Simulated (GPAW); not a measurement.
# How bonding lowers the inner potential of SnAs

SnAs in the cubic space group Fm3̄m, with a = 5.795 Å. An unrelaxed 11.6 Å thick slab with its faces normal to [001] was run with PBE in GPAW. The curves are averages over planes parallel to the faces: above, the electron density less that of free spherical atoms; below, what this does to the electrostatic potential. Grey lines mark the atomic planes; the vacuum lies on both sides.

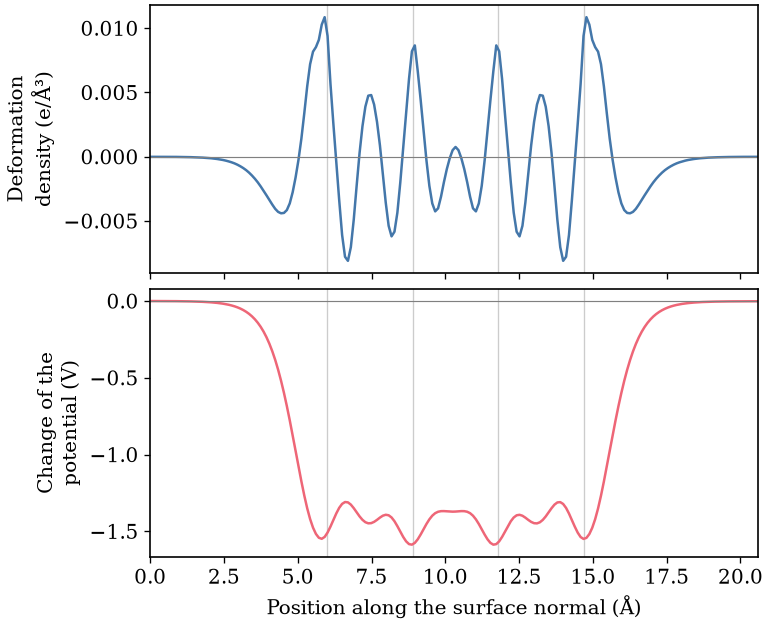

Averaged over the slab the potential changes by −1.42 V. Superposed free atoms alone have a mean inner potential of 17.91 V, so the slab comes to 16.49 V. The inner potential measures how far the electron clouds reach out, and bonding draws them in. An electron wave that passes through is shifted in phase by this potential, which is how electron holography measures it.

Values given without a source come from calculations.

Wall times of the underlying runs (GPAW, PBE, SnAs, cutoff 450 eV), all on 4 MPI ranks of Arm Neoverse V2, shared host:

| run | atoms | k-mesh | wall time |
| --- | --- | --- | --- |
| SCF and density | 2 | 7×7×7 | 4.6 s |
| slab of the crystal | – | 3×3×1 | 43 s |
